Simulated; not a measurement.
# Na4Ru: from a guess to a relaxed structure

Where does this trial cell of Na4Ru go when cell and atoms are let free?

Computed with an electronic-structure code (DFT PBE, scalar-relativistic, plane waves, PAW, unless a step's input says otherwise).

### 1 The structure to begin with

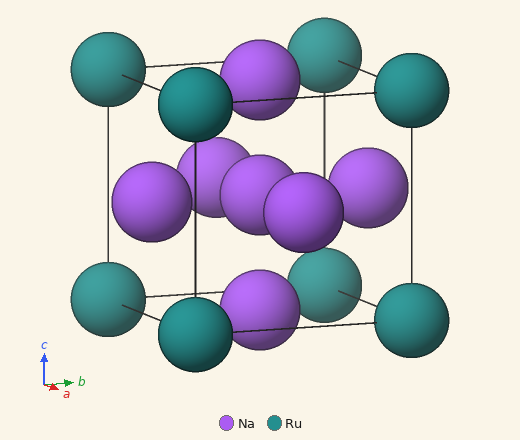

Start, viewed slightly off an axis; sodium purple, ruthenium teal. Atoms on the faces are drawn again on the opposite ones.

Structure file:

```cif
data_structure
_symmetry_space_group_name_H-M 'P 1'
_symmetry_Int_Tables_number 1
_cell_length_a 4.8683
_cell_length_b 4.8683
_cell_length_c 4.8683
_cell_angle_alpha 90.000
_cell_angle_beta 90.000
_cell_angle_gamma 90.000
_cell_volume 115.38
loop_
_atom_site_label
_atom_site_type_symbol
_atom_site_fract_x
_atom_site_fract_y
_atom_site_fract_z
_atom_site_occupancy
Na1 Na 0.00000 0.50000 0.50000 1
Na2 Na 0.50000 0.00000 0.50000 1
Na3 Na 0.50000 0.50000 0.00000 1
Na4 Na 0.50000 0.50000 0.50000 1
Ru1 Ru 0.00000 0.00000 0.00000 1
```

Recipe of the guess: random cell by space group and Wyckoff sites (Pm-3m, No. 221). Lengths come from tabulated atomic sizes and are only a guess.

### 2 The guess as it stands, on a coarse mesh

File input.yaml:

```yaml
crystal:
  lattice:
    - [4.86827345, 0.0, 0.0]
    - [0.0, 4.86827345, 0.0]
    - [0.0, 0.0, 4.86827345]
  atoms:
    - { symbol: Na, position: [0.0, 0.5, 0.5] }
    - { symbol: Na, position: [0.5, 0.0, 0.5] }
    - { symbol: Na, position: [0.5, 0.5, 0.0] }
    - { symbol: Na, position: [0.5, 0.5, 0.5] }
    - { symbol: Ru, position: [0.0, 0.0, 0.0] }
basis:
  ecutwfc: 420
kpoints:
  mp_grid: { grid: [4, 4, 4] }
hamiltonian:
  xc: pbe
scf:
  occupations: { method: gaussian, width: 0.1 }
  lower_state_search: "off"
output:
  forces: true
  stress: true
  eigenvalues: true
```

Command:

```sh
$ dft run input.yaml --threads 1 --pin off --max-ram 2048MiB --backend cpu --events-out ev --progress --plain --runs-dir out
```

Output, shortened:

```text
Warning: RAYON_NUM_THREADS=1 ignored (pool sized by the plan → 1); use --threads N
[...]
Pseudopotentials: kind: paw
Pseudopotential: Na, paw, valence charge 9, recommended cutoff 420 eV (normal), Na.paw
Pseudopotential: Ru, paw, valence charge 16, recommended cutoff 420 eV (normal), Ru.paw
Functional definition: PBE
[...]
Crystal: 5 atoms, lattice volume = 115.379 Å³
Basis set: ecut = 420 eV, 2301 PW (Γ), exchange–correlation on 72×72×72 points (8 copies of the dense FFT grid, shifted against one another)
Bands: 32, of which v1, the nominal top of the filled ones, is band 26 counted from 1 (25 counted from 0)
Symmetry: 48 space group operations
Space group: Pm-3m (ITA 221), of the structure as read, at distance tolerance 4.9e-5 Å
[...]
SCF converged after 8 iterations
Free energy (F): -11817.836898 eV
[...]
E sigma→0 (E₀):  -11817.819057 eV
Entropy (-TS):   -0.035683 eV (-7.137 meV/atom)
Fermi energy:    5.419805 eV
[...]
--- Forces (eV/Å), atoms counted from 1 ---
  atom   1  Na     0.00000000    -0.00000000     0.00000000
  atom   2  Na     0.00000000    -0.00000000     0.00000000
  atom   3  Na     0.00000000    -0.00000000    -0.00000000
  atom   4  Na     0.00000000    -0.00000000     0.00000000
  atom   5  Ru    -0.00000000     0.00000000     0.00000000
[...]
--- Stress (GPa, compression-positive) ---
        2.631208      -0.000000       0.000000
        0.000000       2.631208       0.000000
        0.000000       0.000000       2.631208
  P = ⅓ Tr σ = 2.6312 GPa (26.312 kbar)
--- Band table (eV; the first three rows and the last of 10) ---
[...]
```

Run time: 4.3 s. Hardware: 1 thread of Arm Neoverse N1, shared host; peak memory 0.38 GiB.

From the probe: pressure 2.6 GPa, largest force 0.00 eV/Å, gap on this mesh none (metal). A cheap, loose relaxation comes first.

### 3 Coarse relaxation

input.yaml, as its differences from that of step 2:

```diff
@@ -24 +24,6 @@
   eigenvalues: true
+relax:
+  adjacent_minimum: "off"
+  f_tol: 0.04
+  max_steps: 70
+  cell: { stress_tol: 0.4 }
```

Command:

```sh
$ dft run input.yaml --threads 1 --pin off --max-ram 2048MiB --backend cpu --events-out ev --progress --plain --runs-dir out
```

Output:

```text
Warning: RAYON_NUM_THREADS=1 ignored (pool sized by the plan → 1); use --threads N
Engine: dft, aarch64-unknown-linux-gnu
[... 4 set-up lines as earlier in the session ...]
  parameter kappa = 0.804
  parameter beta = 0.06672455060314922
  exchange = pbe_x(kappa = kappa, mu = beta*pi^2/3)
  correlation = pbe_c(beta = beta)
Crystal: 5 atoms, lattice volume = 115.379 Å³
Basis set: ecut = 420 eV, 2301 PW (Γ), exchange–correlation on 72×72×72 points (8 copies of the dense FFT grid, shifted against one another)
Bands: 32, of which v1, the nominal top of the filled ones, is band 26 counted from 1 (25 counted from 0)
[... 2 set-up lines as earlier in the session ...]
k-points: 10 of 64
Non-local potential: Na, projectors of the file, l = 0: 3, l = 1: 2, l = 2: 1
Non-local potential: Ru, projectors of the file, l = 0: 3, l = 1: 2, l = 2: 2, l = 3: 1
PAW form: soft (Blöchl's): semilocal exchange-correlation on the pseudo side does not see the compensation charge
PAW one-centre angular grid: Na, 110 points (default); XC on 64 Gauss nodes
PAW one-centre angular grid: Ru, 590 points (default); XC on 64 Gauss nodes
Initial density: superposition of atomic densities (neutral atoms: chi_scale 0, normalization atom), corrected by the library's trained network
Initial wavefunctions: pseudopotential atomic-orbital guess
Functional: x = pbe(κ = 0.804, μ = 0.2195149727645171), c = pbe(β = 0.06672455060314922)
SCF iter   1: F=—  HF=-11817.857793 eV  |F-HF|=—  |Δ(HF+E_count)|=         —  Δρ=1.04e-2  dr2=2.62e-1  ethr=1.77e-3  ⟨swp⟩=6.5  Hψ=1200  notcnv=0
preconditioner: auto → Kerker (q_TF=auto, 2.389 Å⁻¹)  [metal: Δε(μ)=0.018 eV  Ē_g=3.527 eV  σ=0.100 eV  W_gap=0.10  n_scr=26 (ndim 8)  ℏωp=12.0 eV  f_vac=0.000  D(μ)=7.51/eV (n_scr^D=80)]
SCF iter   2: F=—  HF=-11817.845249 eV  |F-HF|=—  |Δ(HF+E_count)|=   1.25e-2  Δρ=5.45e-3  dr2=7.92e-2  ethr=5.04e-4  ⟨swp⟩=1.1  Hψ=401  notcnv=0
SCF iter   3: F=—  HF=-11817.838296 eV  |F-HF|=—  |Δ(HF+E_count)|=   6.95e-3  Δρ=9.71e-4  dr2=4.65e-3  ethr=1.52e-4  ⟨swp⟩=1.3  Hψ=313  notcnv=0
SCF iter   4: F=—  HF=-11817.837126 eV  |F-HF|=—  |Δ(HF+E_count)|=   1.17e-3  Δρ=4.89e-4  dr2=4.19e-4  ethr=8.95e-6  ⟨swp⟩=1.9  Hψ=360  notcnv=0
SCF iter   5: F=—  HF=-11817.836973 eV  |F-HF|=—  |Δ(HF+E_count)|=   1.53e-4  Δρ=1.82e-4  dr2=5.46e-5  ethr=8.06e-7  ⟨swp⟩=2.2  Hψ=544  notcnv=0
SCF iter   6: F=—  HF=-11817.836898 eV  |F-HF|=—  |Δ(HF+E_count)|=   7.43e-5  Δρ=5.72e-5  dr2=6.35e-6  ethr=1.05e-7  ⟨swp⟩=2.0  Hψ=551  notcnv=0
SCF iter   7: F=—  HF=-11817.836898 eV  |F-HF|=—  |Δ(HF+E_count)|=   4.41e-8  Δρ=1.24e-5  dr2=3.06e-7  ethr=1.22e-8  ⟨swp⟩=2.0  Hψ=366  notcnv=0
SCF iter   8: F=-11817.836898 eV  HF=-11817.836898 eV  |F-HF|=3.17e-8  |Δ(HF+E_count)|=   2.24e-8  Δρ=5.68e-6  dr2=5.48e-8  ethr=1.92e-10  ⟨swp⟩=7.9  Hψ=1344  notcnv=0
SCF 1 converged in 8 iterations: F = -11817.836898 eV  dr2 = 5.48e-8
relax step   1: F+E_penalty+E_count = -11817.83689841 eV  Δ(F+E_penalty+E_count) = +0.000e0 eV  max|allowed force component| = 4.796e-29 eV/Å  Δτ_max = 0.0000 Å  P = +2.631 GPa  Ω = 115.379 Å³  (8 SCF iters, dr2 threshold 1.00e-7 eV, accepted)
Crystal: 5 atoms, lattice volume = 119.842 Å³
Basis set: ecut = 420 eV, 2325 PW (Γ), exchange–correlation on 72×72×72 points (8 copies of the dense FFT grid, shifted against one another)
Initial density: handed on by an earlier stage of this run
Initial wavefunctions: those handed on with the density
iter 1 solved again at ethr=3.76e-4 eV; its pass at ethr=3.10e-3 eV (dr2=1.96e-1 eV) is discarded
SCF iter   1: F=—  HF=-11817.914659 eV  |F-HF|=—  |Δ(HF+E_count)|=         —  Δρ=8.48e-3  dr2=1.97e-1  ethr=3.76e-4  ⟨swp⟩=1.0  Hψ=1502  notcnv=0
preconditioner: auto → Kerker (q_TF=auto, 2.374 Å⁻¹)  [metal: Δε(μ)=0.016 eV  Ē_g=3.396 eV  σ=0.100 eV  W_gap=0.09  n_scr=26 (ndim 8)  ℏωp=11.8 eV  f_vac=0.000  D(μ)=7.71/eV (n_scr^D=80)]
SCF iter   2: F=—  HF=-11817.902811 eV  |F-HF|=—  |Δ(HF+E_count)|=   1.18e-2  Δρ=3.89e-3  dr2=4.75e-2  ethr=3.76e-4  ⟨swp⟩=1.1  Hψ=321  notcnv=0
SCF iter   3: F=—  HF=-11817.899167 eV  |F-HF|=—  |Δ(HF+E_count)|=   3.64e-3  Δρ=4.63e-4  dr2=6.69e-4  ethr=9.14e-5  ⟨swp⟩=1.4  Hψ=324  notcnv=0
SCF iter   4: F=—  HF=-11817.899134 eV  |F-HF|=—  |Δ(HF+E_count)|=   3.33e-5  Δρ=1.54e-4  dr2=2.51e-5  ethr=1.29e-6  ⟨swp⟩=2.0  Hψ=364  notcnv=0
SCF iter   5: F=—  HF=-11817.899071 eV  |F-HF|=—  |Δ(HF+E_count)|=   6.28e-5  Δρ=5.13e-5  dr2=4.31e-6  ethr=4.82e-8  ⟨swp⟩=2.0  Hψ=576  notcnv=0
SCF iter   6: F=-11817.899070 eV  HF=-11817.899071 eV  |F-HF|=2.16e-7  |Δ(HF+E_count)|=   6.27e-7  Δρ=1.66e-5  dr2=4.50e-7  ethr=9.62e-10  ⟨swp⟩=3.5  Hψ=1388  notcnv=0
SCF 2 converged in 6 iterations: F = -11817.899070 eV  dr2 = 4.50e-7
relax step   2: F+E_penalty+E_count = -11817.89907031 eV  Δ(F+E_penalty+E_count) = -6.217e-2 eV  max|allowed force component| = 3.130e-29 eV/Å  Δτ_max = 0.0000 Å  P = +1.874 GPa  Ω = 119.842 Å³  energy of the carried Pulay correction = -2.702e-4 eV  (6 SCF iters, dr2 threshold 5.00e-7 eV, accepted)
Crystal: 5 atoms, lattice volume = 132.523 Å³
Basis set: ecut = 420 eV, 2553 PW (Γ), exchange–correlation on 72×72×72 points (8 copies of the dense FFT grid, shifted against one another)
SCF iter   1: F=—  HF=-11818.109793 eV  |F-HF|=—  |Δ(HF+E_count)|=         —  Δρ=2.38e-2  dr2=1.76e0  ethr=3.10e-3  ⟨swp⟩=6.0  Hψ=1145  notcnv=0
preconditioner: auto → Kerker (q_TF=auto, 2.334 Å⁻¹)  [metal: Δε(μ)=0.004 eV  Ē_g=3.248 eV  σ=0.100 eV  W_gap=0.02  n_scr=26 (ndim 8)  ℏωp=11.2 eV  f_vac=0.000  D(μ)=8.92/eV (n_scr^D=92)]
SCF iter   2: F=—  HF=-11818.012904 eV  |F-HF|=—  |Δ(HF+E_count)|=   9.69e-2  Δρ=1.12e-2  dr2=4.52e-1  ethr=3.10e-3  ⟨swp⟩=1.0  Hψ=400  notcnv=0
SCF iter   3: F=—  HF=-11817.980420 eV  |F-HF|=—  |Δ(HF+E_count)|=   3.25e-2  Δρ=1.24e-3  dr2=3.89e-3  ethr=8.70e-4  ⟨swp⟩=1.7  Hψ=323  notcnv=0  defer=4
SCF iter   4: F=—  HF=-11817.980194 eV  |F-HF|=—  |Δ(HF+E_count)|=   2.26e-4  Δρ=4.77e-4  dr2=5.47e-4  ethr=7.48e-6  ⟨swp⟩=2.1  Hψ=591  notcnv=0  defer=5
SCF iter   5: F=—  HF=-11817.980128 eV  |F-HF|=—  |Δ(HF+E_count)|=   6.63e-5  Δρ=1.73e-4  dr2=6.18e-5  ethr=1.05e-6  ⟨swp⟩=2.4  Hψ=507  notcnv=0  defer=5
SCF iter   6: F=—  HF=-11817.980069 eV  |F-HF|=—  |Δ(HF+E_count)|=   5.92e-5  Δρ=9.46e-5  dr2=2.92e-5  ethr=1.19e-7  ⟨swp⟩=2.0  Hψ=410  notcnv=0  defer=5
SCF iter   7: F=—  HF=-11817.980066 eV  |F-HF|=—  |Δ(HF+E_count)|=   2.57e-6  Δρ=2.52e-5  dr2=1.47e-6  ethr=5.61e-8  ⟨swp⟩=1.4  Hψ=320  notcnv=0  defer=7
SCF iter   8: F=-11817.980066 eV  HF=-11817.980066 eV  |F-HF|=8.62e-8  |Δ(HF+E_count)|=   2.95e-7  Δρ=6.89e-6  dr2=1.13e-7  ethr=9.62e-10  ⟨swp⟩=7.7  Hψ=1148  notcnv=0
SCF 3 converged in 8 iterations: F = -11817.980066 eV  dr2 = 1.13e-7
relax step   3: F+E_penalty+E_count = -11817.98006569 eV  Δ(F+E_penalty+E_count) = -8.100e-2 eV  max|allowed force component| = 4.178e-29 eV/Å  Δτ_max = 0.0000 Å  P = +0.311 GPa  Ω = 132.523 Å³  energy of the carried Pulay correction = -9.849e-4 eV  (8 SCF iters, dr2 threshold 5.00e-7 eV, accepted)
Initial wavefunctions: pseudopotential atomic-orbital guess (no wavefunctions were taken with the density)
iter 1 solved again at ethr=7.81e-8 eV; its pass at ethr=3.10e-3 eV (dr2=4.06e-5 eV) is discarded
SCF iter   1: F=—  HF=-11817.975844 eV  |F-HF|=—  |Δ(HF+E_count)|=         —  Δρ=6.46e-4  dr2=1.52e-5  ethr=7.81e-8  ⟨swp⟩=3.0  Hψ=2138  notcnv=0
preconditioner: auto → Kerker (q_TF=auto, 2.334 Å⁻¹)  [metal: Δε(μ)=0.100 eV  Ē_g=3.043 eV  σ=0.100 eV  W_gap=0.44  n_scr=26 (ndim 8)  ℏωp=11.2 eV  f_vac=0.000  D(μ)=8.31/eV (n_scr^D=80)]
SCF iter   2: F=—  HF=-11817.980058 eV  |F-HF|=—  |Δ(HF+E_count)|=   4.21e-3  Δρ=3.26e-4  dr2=3.93e-6  ethr=2.92e-8  ⟨swp⟩=2.1  Hψ=488  notcnv=0
SCF iter   3: F=—  HF=-11817.981381 eV  |F-HF|=—  |Δ(HF+E_count)|=   1.32e-3  Δρ=7.35e-5  dr2=2.65e-7  ethr=7.56e-9  ⟨swp⟩=2.0  Hψ=563  notcnv=0
SCF iter   4: F=—  HF=-11817.981451 eV  |F-HF|=—  |Δ(HF+E_count)|=   7.00e-5  Δρ=5.76e-6  dr2=6.95e-8  ethr=5.09e-10  ⟨swp⟩=2.0  Hψ=568  notcnv=0
SCF iter   5: F=—  HF=-11817.981451 eV  |F-HF|=—  |Δ(HF+E_count)|=   1.01e-8  Δρ=2.70e-6  dr2=1.57e-8  ethr=1.34e-10  ⟨swp⟩=1.1  Hψ=321  notcnv=0
SCF iter   6: F=-11817.981451 eV  HF=-11817.981451 eV  |F-HF|=1.20e-9  |Δ(HF+E_count)|=   1.22e-9  Δρ=9.10e-7  dr2=2.68e-9  ethr=6.15e-12  ⟨swp⟩=3.0  Hψ=1211  notcnv=0
SCF 4 converged in 6 iterations: F = -11817.981451 eV  dr2 = 2.68e-9
relax step   4: F+E_penalty+E_count = -11817.98145146 eV  Δ(F+E_penalty+E_count) = -1.386e-3 eV  max|allowed force component| = 4.093e-29 eV/Å  Δτ_max = 0.0000 Å  P = +0.338 GPa  Ω = 132.523 Å³  stress off target by 3.38e-1 GPa  SCF on the basis re-selected at this cell (its energy is not comparable with the rows above)  (6 SCF iters)
basis re-selected at this cell: Δ(F+E_penalty+E_count) = -1.386e-3 eV, ΔP = +0.027 GPa vs the last step (what re-selecting the basis moved, of the pressure what is left beyond the Pulay correction that the steps carried, after the strain that the cell walked since its last selection, with what the two solves' SCF thresholds leave and, on support functions, any second-order correction that the steps lacked; it is no measure of the basis error at this ecutwfc). This SCF's stress stands 3.38e-1 GPa from its target on what of the cell is left free (relax.cell.stress_tol is 4.00e-1 GPa) and its largest allowed force component is 4.09e-29 eV/Å (relax.f_tol is 4.00e-2 eV/Å): within both
SCF converged after 6 iterations
Free energy (F): -11817.981451 eV
Harris-Foulkes:  -11817.981451 eV  (|F-HF|=1.20e-9)
Internal energy: -11817.939947 eV  (E = F + TS)
E sigma→0 (E₀):  -11817.960699 eV
Entropy (-TS):   -0.041504 eV (-8.301 meV/atom)
Fermi energy:    4.309899 eV
--- Per-component energies (eV) ---
  E_band       = -1204.948834
  E_kinetic    = 996.520150
  E_local      = -7688.870984  (includes V_loc(G=0)·N_el)
  E_nonlocal   = 811.314168
  E_hartree    = 2746.230872
  E_xc         = -340.836132
  E_vxc        = -431.794618  (∫ρ·V_xc dr)
  E_paw        = -4515.819548  (= ΣΔE_a)
  E_vpaw       = -384.576277  (= ΣTr[D̂ρ^β])
  E_aug_tail   = -0.000378  (compensation charges beyond the density's cutoff)
  E_ewald      = -3826.478096
  E_smearing   = -0.041504  (= −TS)
  E_closure    = 0.000000  (closes the sum)
  Σ components = -11817.981451   (vs F -11817.981451, Δ=0.00e0)
--- Forces (eV/Å), atoms counted from 1 ---
  atom   1  Na     0.00000000     0.00000000    -0.00000000
  atom   2  Na     0.00000000    -0.00000000    -0.00000000
  atom   3  Na     0.00000000     0.00000000     0.00000000
  atom   4  Na    -0.00000000    -0.00000000     0.00000000
  atom   5  Ru     0.00000000     0.00000000    -0.00000000
  max |Σ_I F_I| component: 4.78e-29 eV/Å
--- Stress (GPa, compression-positive) ---
        0.338006       0.000000      -0.000000
        0.000000       0.338006       0.000000
       -0.000000       0.000000       0.338006
  P = ⅓ Tr σ = 0.3380 GPa (3.380 kbar)
--- Band table (eV; the first three rows and the last of 10) ---
  k-point 0: bands = ["-66.7994", "-50.2587", "-48.5053", "-48.5041", "-48.5041", "-36.8333", "-36.8333", "-36.8333", "-22.2336", "-22.2336", "-22.2336", "-20.5403", "-20.5403", "-20.5403", "-20.3592", "-20.3592", "-20.3592", "-20.3555", "-20.3555", "-20.3555", "0.5970", "3.7598", "3.7598", "4.1475", "4.1475", "4.1475", "6.0250", "6.0250", "6.0250", "6.3752", "8.4823", "8.4823"]
  k-point 1: bands = ["-66.7994", "-50.2584", "-48.5053", "-48.5044", "-48.5040", "-36.8334", "-36.8333", "-36.8333", "-22.2333", "-22.2333", "-22.2143", "-20.5630", "-20.5401", "-20.5401", "-20.3598", "-20.3590", "-20.3590", "-20.3563", "-20.3563", "-20.3557", "0.9811", "3.5226", "3.8033", "4.0399", "4.0399", "4.1617", "4.5011", "6.4729", "6.4729", "7.2883", "8.7097", "9.2704"]
  k-point 2: bands = ["-66.7994", "-50.2581", "-48.5052", "-48.5049", "-48.5040", "-36.8335", "-36.8333", "-36.8333", "-22.2329", "-22.2329", "-22.1945", "-20.5863", "-20.5400", "-20.5400", "-20.3604", "-20.3585", "-20.3585", "-20.3574", "-20.3574", "-20.3560", "2.0826", "2.0885", "3.8477", "3.9506", "3.9506", "4.1760", "4.3233", "7.4988", "7.4988", "7.7234", "7.7234", "7.9189"]
  k-point 9: bands = ["-66.7994", "-50.2571", "-48.5052", "-48.5052", "-48.5052", "-36.8334", "-36.8334", "-36.8334", "-22.1932", "-22.1932", "-22.1932", "-20.6180", "-20.5703", "-20.5703", "-20.3743", "-20.3743", "-20.3743", "-20.3435", "-20.3435", "-20.3435", "3.4931", "3.4931", "3.4931", "4.3176", "4.3176", "4.4022", "4.8033", "5.1891", "5.1891", "5.1891", "6.3355", "6.3355"]
--- Relaxed structure (3 steps of the walk, 3 accepted, 1 SCFs on fresh bases) ---
  F+E_penalty+E_count = -11817.98145146 eV   max|allowed force component| = 4.093e-29 eV/Å   (the final SCF, on the basis selected at the relaxed cell)
  cell:  # Å, volume = 132.5231 Å³
    - [5.098360296884673, 3.986273749476498e-33, 7.0617431294198645e-34]
    - [2.9591111124699715e-33, 5.098360296884673, 0.0]
    - [7.0617431294198645e-34, 0.0, 5.098360296884673]
  atoms:
    - { symbol: Na, position: [-4.8626867710693254e-36, 0.49999999999999994, 0.49999999999999994] }
    - { symbol: Na, position: [0.49999999999999994, 1.936832866384156e-36, 0.49999999999999994] }
    - { symbol: Na, position: [0.49999999999999994, 0.49999999999999994, -2.2665065453101765e-37] }
    - { symbol: Na, position: [0.49999999999999994, 0.49999999999999994, 0.49999999999999994] }
    - { symbol: Ru, position: [8.32426040583074e-36, -2.5961802250516184e-36, -5.3571972891764356e-37] }
```

Wall time 18 s (1 thread of Arm Neoverse N1, shared host); peak memory 0.41 GiB.

Step by step:

| step | E - E(step 1) (eV/cell) | largest force component (eV/Å) | pressure (GPa) | volume (Å³) |
| --- | --- | --- | --- | --- |
| 1 | 0.0000 | 0.0000 | 2.63 | 115.38 |
| 2 | -0.0622 | 0.0000 | 1.87 | 119.84 |
| 3 | -0.1432 | 0.0000 | 0.31 | 132.52 |
| 4 | -0.1446 | 0.0000 | 0.34 | 132.52 |

Step 1 is the start. Step 4 repeats the geometry before it on a plane-wave basis chosen anew for that cell, so its energy need not be comparable with the rows above.

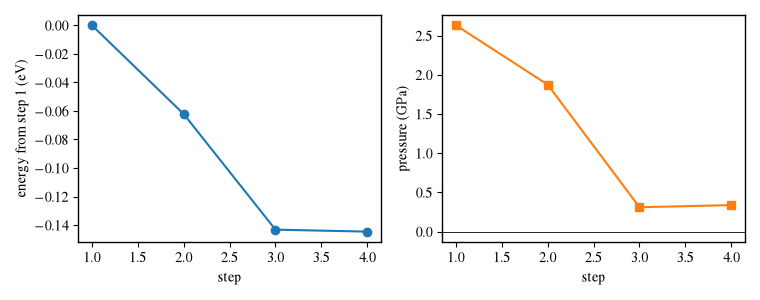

Energy and pressure along the relaxation.

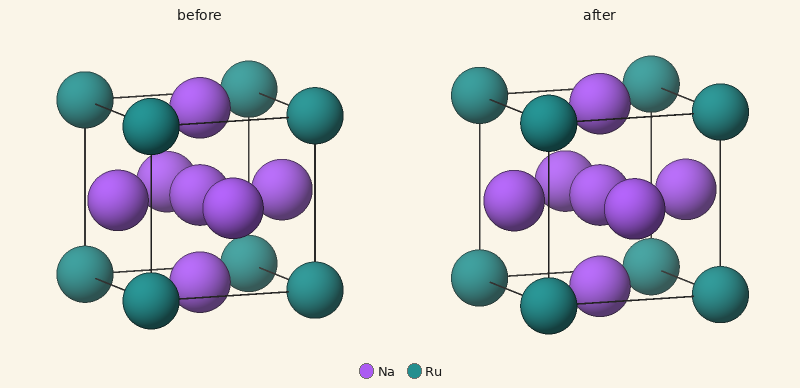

The structure before (left) and after (right) the relaxation, drawn at the same scale.

|  | before | after | change |
| --- | --- | --- | --- |
| a (Å) | 4.868 | 5.098 | +4.7 % |
| b (Å) | 4.868 | 5.098 | +4.7 % |
| c (Å) | 4.868 | 5.098 | +4.7 % |
| volume (Å³/atom) | 23.08 | 26.50 | +14.9 % |
| shortest distance (Å) | 2.434 | 2.549 | +4.7 % |
| space group (0.01 Å) | Pm-3m | Pm-3m | same |

The run keeps the 48 symmetry operations of the start, so it could not have lowered the symmetry.

(Part 1 of 3 ends here.)
